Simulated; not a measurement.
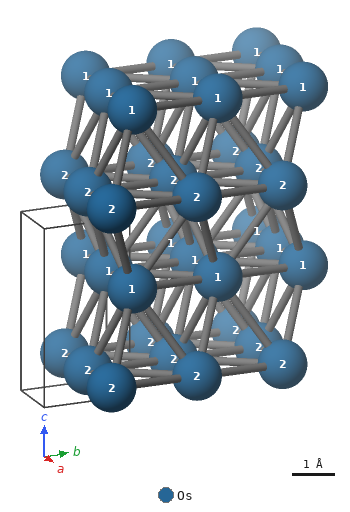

This is the input geometry for a relaxation of crystalline Os (built on the hcp type) (coarse preliminary run). A ball-and-stick model of the cell of the calculation, repeated 3 × 3 × 2 with one cell outlined, seen slightly off an axis.

Level of theory: DFT PBE, scalar-relativistic, plane waves, PAW.

Input file:
```yaml
crystal:
  lattice:
    - [2.74, 0.0, 0.0]
    - [-1.37, 2.3729096064, 0.0]
    - [0.0, 0.0, 4.32646]
  atoms:
    - { symbol: Os, position: [0.3333333333, 0.6666666667, 0.75] }
    - { symbol: Os, position: [0.6666666667, 0.3333333333, 0.25] }
basis:
  ecutwfc: 600
  ecutrho_ratio: 5
kpoints:
  mp_grid: { grid: [8, 8, 6] }
hamiltonian:
  xc: pbe
scf:
  occupations: { method: gaussian, width: 0.05 }
output:
  forces: true
  stress: true
  eigenvalues: true
relax:
  f_tol: 0.03
  max_steps: 60
  cell: { stress_tol: 0.3 }
```

**What does the optimiser find from here?**

After 2 accepted moves (4 points after the start) the energy has fallen by 8.5 meV per cell of the calculation. All forces vanish by symmetry, so only the cell relaxes. The pressure goes from 6.00 to −0.01 GPa. The line search rejected the trial step at point 1 of the run. At 1 point the geometry stayed and the basis and grid were re-selected for the new cell (energy shift of less than 0.05 meV per cell of the calculation at most each time). The atoms keep their places relative to the cell (all moves are under 0.005 Å). The drawn cell changes as follows: a = b 2.740 → 2.748 Å (+0.3 %), c 4.326 → 4.362 Å (+0.8 %); the volume changes by +1.4 %. Some distances before and after: Os1–Os2 2.680 → 2.697 Å, Os1–Os1 2.740 → 2.748 Å. The space group stays P6_3/mmc (No. 194).

Final geometry:

```
CELL_PARAMETERS angstrom
2.74843 0.00000 0.00000
-1.37422 2.38021 0.00000
0.00000 0.00000 4.36206
ATOMIC_POSITIONS crystal
Os 0.33333 0.66667 0.75000
Os 0.66667 0.33333 0.25000
```

Run time: a run of the PBE cell relaxation behind this (2 atoms in its input) took 7.3 s (wall time) on 2 threads (processor not recorded). The program was a development build.
